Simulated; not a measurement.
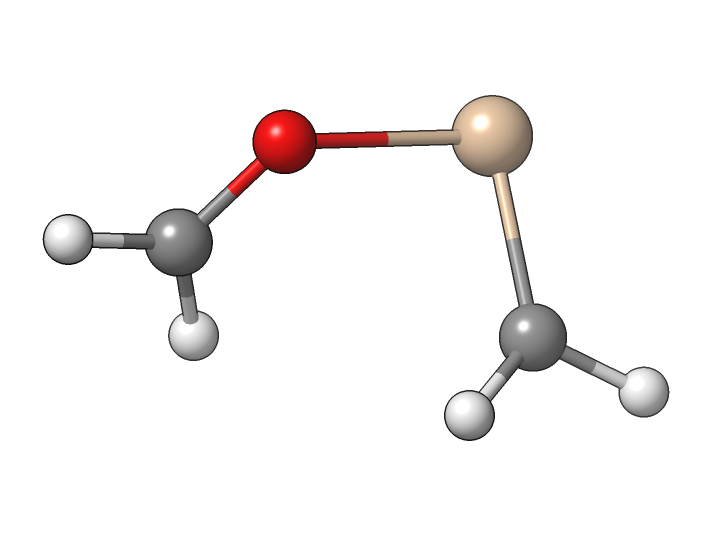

Ball-and-stick drawing of a structure. Every bond is drawn as one stick, whatever its order. Colours: carbon grey, silicon light orange, oxygen red, hydrogen white.

What does the picture show?

Formula C2H4OSi. This geometry has C1 symmetry. Coordination: 2 C trigonal planar; 1 Si bent; 1 O bent.

The parts below concern this one geometry. Atoms keep their numbers from picture to picture. Computed geometry: PBE0-D4/def2-TZVP optimisation. No frequency run is at hand to confirm it as a minimum.

Electronic properties

No frequency run is at hand to confirm it as a minimum. Level of theory: RKS PBE0-D4/def2-TZVPP.

Computed properties:

- HOMO energy (Kohn–Sham orbital): −5.86 eV
- LUMO energy (Kohn–Sham orbital): −2.84 eV
- HOMO–LUMO gap: 3.02 eV
- dispersion correction: −13.0 kJ/mol

Dipole moment

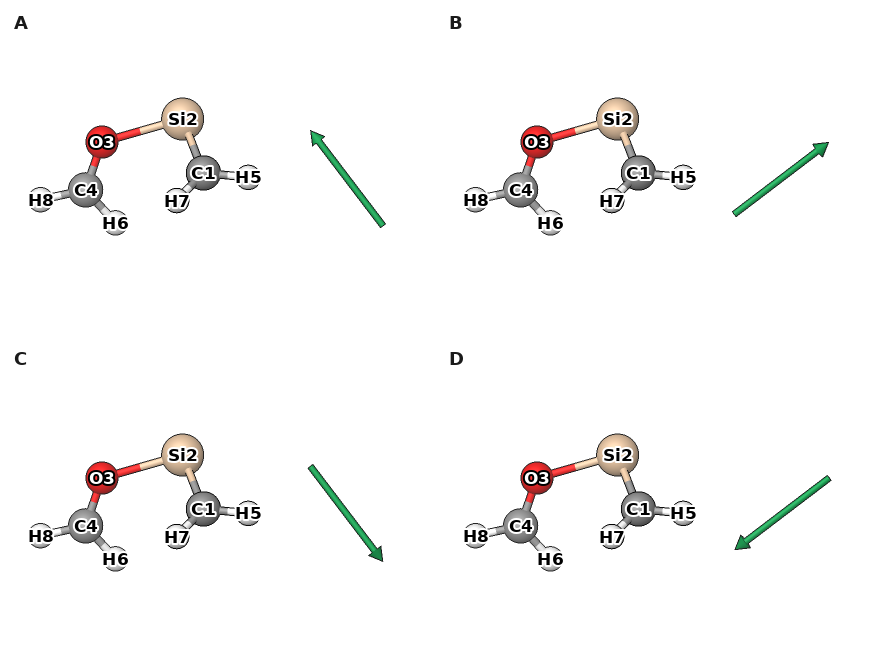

The same molecule four times, each with an arrow. No frequency run is at hand to confirm it as a minimum. Level of theory: RKS PBE0-D4/def2-TZVP.

Question: Which arrow points along the dipole moment, from the negative to the positive end?

Answer: D. The dipole moment is 4.49 D; it points from the side of H5 to the side of H8 (the outermost atoms at the two ends).

Charges

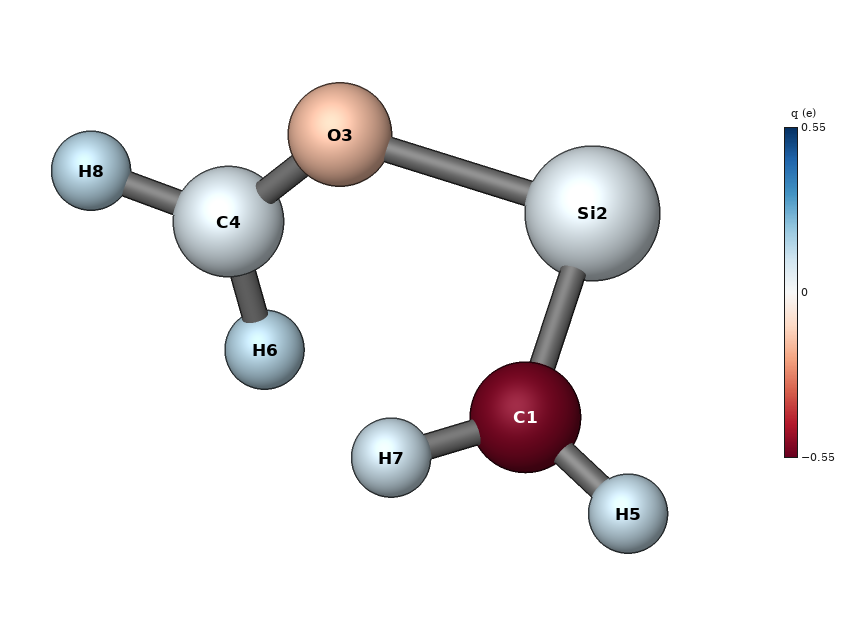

Atoms are coloured by their Mulliken charges. No frequency run is at hand to confirm it as a minimum. Properties computed with RKS PBE0-D4/def2-TZVP.

Give the Mulliken charges atom by atom.

| atom | value (e) |
| --- | --- |
| C1 | −0.52 |
| Si2 | 0.06 |
| O3 | −0.16 |
| C4 | 0.07 |
| H5 | 0.13 |
| H6 | 0.15 |
| H7 | 0.12 |
| H8 | 0.15 |

Mulliken values depend strongly on the basis set and can even reverse the polarity of a bond.

Wall-clock times with 8 atoms in the input: PBE0-D4/def2-TZVPP, 1.8 s; PBE0-D4/def2-TZVP, 35 s. They ran on 2 threads of Intel Xeon 6975P-C. Launch command: `dft run in.yaml --threads 2 --pin off --events-out ev --progress --plain --max-ram 4352MiB`. This isn't a like-for-like benchmark. The hosts were shared, and the program was a development build.
